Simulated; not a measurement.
```sh
dft run in.yaml --threads 2 --pin off --events-out ev --progress --plain --max-ram 4352MiB
```

```yaml
crystal:
  periodic: [false, false, false]
  atoms:
    - {symbol: B, position_ang: [-0.918252, 1.332829, -0.096844]}
    - {symbol: C, position_ang: [-0.073165, 0.178192, 0.056772]}
    - {symbol: Si, position_ang: [0.834101, -1.213196, -0.055568]}
    - {symbol: F, position_ang: [0.424550, -2.687654, 0.532612]}
    - {symbol: H, position_ang: [-1.537666, 1.574622, -1.116057]}
    - {symbol: H, position_ang: [-1.044606, 2.142949, 0.805974]}
    - {symbol: H, position_ang: [2.315040, -1.327743, -0.126887]}
basis:
  gaussian: {orbitals: "def2-TZVPPD.json"}
total_charge: -1
hamiltonian: {xc: {name: B3LYP}, dispersion: d4}
```

What structure does this define?

Formula CH3BFSi(-). Coordination, clear cases only: 1 B trigonal planar.

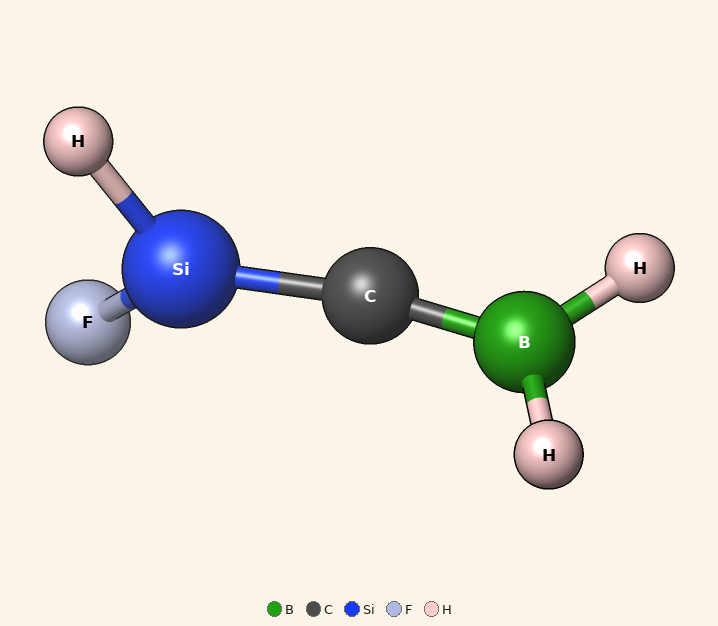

Timing: the B3LYP-D4/def2-TZVPPD run behind this (7 atoms in its input) needed 2.7 s of wall time on 2 threads of AMD EPYC 9R14. The host was shared, and the program was a development build.
